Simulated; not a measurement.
# Density of states of amorphous 71SiO₂-29Al₂O₃ (mol %) by PBEsol, PBE, r²SCAN and HSE06

Amorphous 71SiO₂-29Al₂O₃ (mol %). The cell has 100 atoms. It was melted and quenched with a classical force field, then relaxed with PBE. The same atoms were then run with PBEsol, PBE, r²SCAN and HSE06, each at the Γ point alone. Each curve has its zero at its own highest filled level.

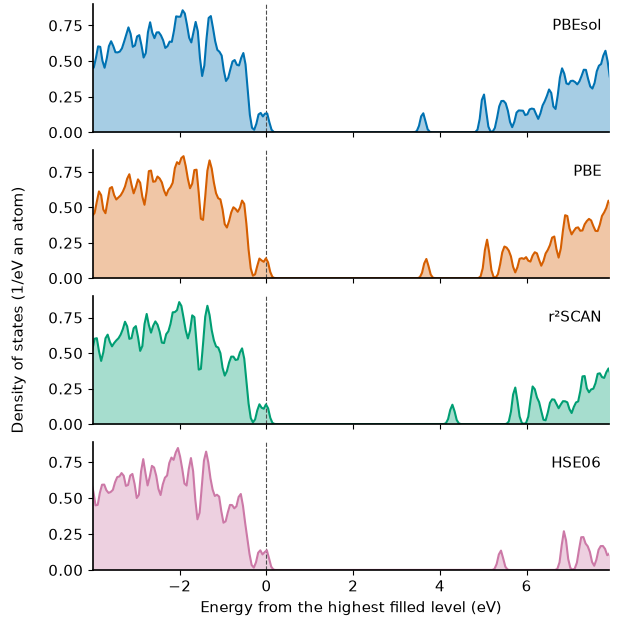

| functional | gap (eV) |
| --- | --- |
| PBEsol | 3.60 |
| PBE | 3.68 |
| r²SCAN | 4.28 |
| HSE06 | 5.40 |

The lone PBEsol peak at 3.6 eV is a single level: the Γ point catches only the bottom of that band here and with the other functionals, and more k-points would fill the empty stretch above it. From PBEsol to HSE06 the gap grows by 1.80 eV, from 3.60 to 5.40 eV.

Values given without a source come from calculations.

Run times and hardware (SCF and DOS, Al4Si5O16, 100 atoms, k-mesh 1×1×1), all on 4 threads of Arm Neoverse V1, shared host:

| level | cutoff | wall time |
| --- | --- | --- |
| PBE | 420 eV | 27 s |
| HSE06 | 420 eV | 5.3 min |
| r2SCAN | 500 eV | 51 s |
| PBEsol | 420 eV | 21 s |
